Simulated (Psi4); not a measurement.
**TPSS/cc-pVTZ run of LiCl (SMILES [Li][Cl])**

What is the energy change on altering one bond length of LiCl at TPSS/cc-pVTZ? 

The results are computed with Psi4 1.11.

2 further runs of the same task are left out: 2 that didn't finish.

**1. The molecule**

The species is LiCl (2 atoms), meant as a singlet with charge 0. SMILES: `[Li][Cl]`. Geometry: relaxed at PBE0-D4/def2-TZVP.

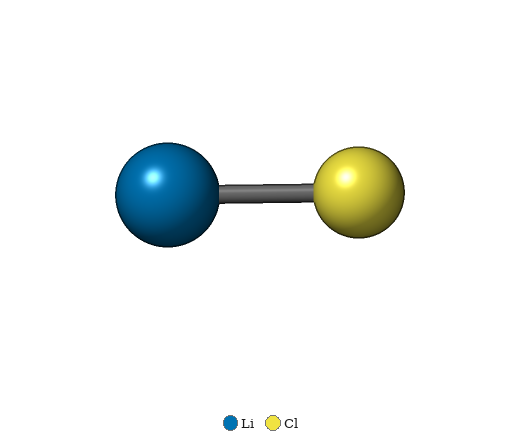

The structure, seen from a chosen angle (lithium blue, chlorine yellow).

**2. The energy at TPSS/cc-pVTZ**

input.json reads:

```json
{
 "schema_name": "qcschema_input",
 "schema_version": 1,
 "molecule": {
  "schema_name": "qcschema_molecule",
  "schema_version": 2,
  "symbols": ["Li", "Cl"],
  "geometry": [1.61960867, -0.57846406, 0.81409401, -1.61960867, 0.57846406, -0.81409401],
  "molecular_charge": 0,
  "molecular_multiplicity": 1,
  "fix_symmetry": "c1"
 },
 "driver": "energy",
 "model": {
  "method": "tpss",
  "basis": "cc-pVTZ"
 },
 "keywords": {
  "puream": true,
  "e_convergence": 1e-09,
  "d_convergence": 1e-08,
  "scf_type": "pk",
  "dft_radial_points": 99,
  "dft_spherical_points": 590,
  "scf_properties": ["DIPOLE", "WIBERG_LOWDIN_INDICES", "MULLIKEN_CHARGES"]
 }
}
```

Started as:

```
$ psi4 --qcschema input.json -n 1 --memory 2200MB
```

stdout (excerpt; [...] marks lines left out):

```text
[...]
  Running in c1 symmetry.
[...]
  Nuclear repulsion =   13.401573309362261
[...]
  Multiplicity = 1
[...]
  Nalpha       = 10
  Nbeta        = 10
[...]
    Number of basis functions: 64
[...]
   @RKS iter   1:  -467.73647552558117   -2.01199e-01   6.89517e-03 DIIS/ADIIS
[...]
   @RKS iter   9:  -467.84083406863806   -7.38964e-13   9.04099e-10 DIIS
[...]
    Orbital Energies [Eh]
    ---------------------
    Doubly Occupied:
       1A   -100.921603     2A     -9.148820     3A     -6.923028
       4A     -6.922476     5A     -6.922476     6A     -1.936107
       7A     -0.655277     8A     -0.239203     9A     -0.216904
      10A     -0.216904
[...]
  @RKS Final Energy:  -467.84083406863806
   => Energetics <=
    Nuclear Repulsion Energy =             13.4015733093622611
    One-Electron Energy =                -673.7138039052592831
    Two-Electron Energy =                 222.6810220558472508
    DFT Exchange-Correlation Energy =     -30.2096255285882833
    Empirical Dispersion Energy =           0.0000000000000000
    VV10 Nonlocal Energy =                  0.0000000000000000
    Total Energy =                       -467.8408340686380598
[...]
 Multipole Moments:
 ------------------------------------------------------------------------------------
     Multipole            Electronic (a.u.)      Nuclear  (a.u.)        Total (a.u.)
 ------------------------------------------------------------------------------------
 L = 1.  Multiply by 2.5417464519 to convert [e a0] to [Debye]
 Dipole X            :         -0.0000000            0.0000000           -0.0000000
 Dipole Y            :          0.0000000           -0.0000000            0.0000000
 Dipole Z            :          3.9634432           -1.3020944            2.6613488
 Magnitude           :                                                    2.6613488
[...]
  Mulliken Charges: (a.u.)
   Center  Symbol    Alpha    Beta     Spin     Total
       1    LI     1.32041  1.32041  0.00000  0.35918
       2    CL     8.67959  8.67959  0.00000 -0.35918
   Total alpha = 10.00000, Total beta = 10.00000, Total charge =  0.00000
  Wiberg Bond Indices using Orthogonal Lowdin Orbitals:
[...]
```

The result, in JSON:

```text
{
 "driver": "energy",
 "model": {
  "method": "tpss",
  "basis": "cc-pVTZ"
 },
 "success": true,
 "return_result": -467.84083406863806,
 "properties": {
  "calcinfo_nbasis": 64,
  "calcinfo_nmo": 64,
  "calcinfo_nalpha": 10,
  "calcinfo_nbeta": 10,
  "calcinfo_natom": 2,
  "nuclear_repulsion_energy": 13.401573309362261,
  "return_energy": -467.84083406863806,
  "scf_one_electron_energy": -673.7138039052593,
  "scf_two_electron_energy": 222.68102205584725,
  "scf_xc_energy": -30.209625528588283,
  "scf_dipole_moment": [-1.8256817185007656e-14, 4.854931743256175e-15, 2.6613487652961116],
  "scf_total_energy": -467.84083406863806,
  "scf_iterations": 9
 }
}
```

It took 27 s on 1 thread of Intel Xeon at 2.50GHz (Skylake/Cascade Lake), shared host; peak memory 0.95 GiB.

**3. The distorted shape: energy and gradient at TPSS/cc-pVTZ**

calc.dat reads:

```
memory 2200 mb

molecule {
  0 1
  Li
  Cl 1 3.6248
  symmetry c1
}

set basis cc-pVTZ
set puream true
set e_convergence 1e-09
set d_convergence 1e-08
set scf_type pk
set dft_radial_points 99
set dft_spherical_points 590

e_tot, wfn = gradient('tpss', return_wfn=True)
oeprop(wfn, 'DIPOLE', 'MAYER_INDICES', 'MULLIKEN_CHARGES')
print_variables()
```

Started as:

```
$ psi4 -i calc.dat -o calc.out -n 1
```

calc.out (excerpt; [...] marks lines left out):

```text
[...]
  Running in c1 symmetry.
[...]
  Nuclear repulsion =    7.445386709382587
[...]
  Multiplicity = 1
[...]
  Nalpha       = 10
  Nbeta        = 10
[...]
    Number of basis functions: 64
[...]
   @RKS iter   1:  -467.63287952132373   -1.54704e-01   6.88156e-03 DIIS/ADIIS
[...]
   @RKS iter  13:  -467.75465691542985   -9.66338e-13   1.10456e-09 DIIS
[...]
    Orbital Energies [Eh]
    ---------------------
    Doubly Occupied:
       1A   -100.872851     2A     -9.098108     3A     -6.874868
       4A     -6.870801     5A     -6.870801     6A     -2.059187
       7A     -0.590829     8A     -0.169895     9A     -0.154315
      10A     -0.154315
[...]
  @RKS Final Energy:  -467.75465691542985
   => Energetics <=
    Nuclear Repulsion Energy =              7.4453867093825874
    One-Electron Energy =                -662.4576013814985345
    Two-Electron Energy =                 217.3862409430539060
    DFT Exchange-Correlation Energy =     -30.1286831863677698
    Empirical Dispersion Energy =           0.0000000000000000
    VV10 Nonlocal Energy =                  0.0000000000000000
    Total Energy =                       -467.7546569154298481
[...]
  -Total Gradient:
     Atom            X                  Y                   Z
    ------   -----------------  -----------------  -----------------
       1       -0.000000000000     0.000000000000    -0.024173754307
       2        0.000000000000    -0.000000000001     0.024168107682
[...]
 Multipole Moments:
 ------------------------------------------------------------------------------------
     Multipole            Electronic (a.u.)      Nuclear  (a.u.)        Total (a.u.)
 ------------------------------------------------------------------------------------
 L = 1.  Multiply by 2.5417464519 to convert [e a0] to [Debye]
 Dipole X            :         -0.0000000            0.0000000           -0.0000000
 Dipole Y            :          0.0000000            0.0000000            0.0000000
 Dipole Z            :         -7.5173577            2.3437485           -5.1736092
 Magnitude           :                                                    5.1736092
[...]
  Mulliken Charges: (a.u.)
   Center  Symbol    Alpha    Beta     Spin     Total
       1    LI     1.17412  1.17412  0.00000  0.65176
       2    CL     8.82588  8.82588  0.00000 -0.65176
   Total alpha = 10.00000, Total beta = 10.00000, Total charge =  0.00000
  Mayer Bond Indices:
[...]
```

It took 49 s on 1 thread of Intel Xeon at 2.50GHz (Skylake/Cascade Lake), shared host; peak memory 0.92 GiB.

**4. What came out**

Level: TPSS/cc-pVTZ.

| quantity | value |
| --- | --- |
| first shape: total energy | -467.84083 Eh |
| first shape: dipole moment | 6.76 D |
| first shape: HOMO energy | -5.90 eV |
| first shape: LUMO energy | -1.72 eV |
| first shape: HOMO–LUMO gap | 4.18 eV |
| distorted shape: total energy | -467.75466 Eh |
| distorted shape: dipole moment | 13.15 D |
| distorted shape: HOMO energy | -4.20 eV |
| distorted shape: LUMO energy | -3.34 eV |
| distorted shape: HOMO–LUMO gap | 0.86 eV |
| distorted shape: largest force on an atom | 1.243 eV/Å |
| energy change with the Li1–Cl2 bond stretched from 2.014 to 3.625 Å | 2.345 eV |

In words: With the Li1–Cl2 bond stretched from 2.014 to 3.625 Å the energy rises by 2.34 eV (54 kcal/mol). The first shape isn't relaxed at this level, so the change isn't measured from a minimum.
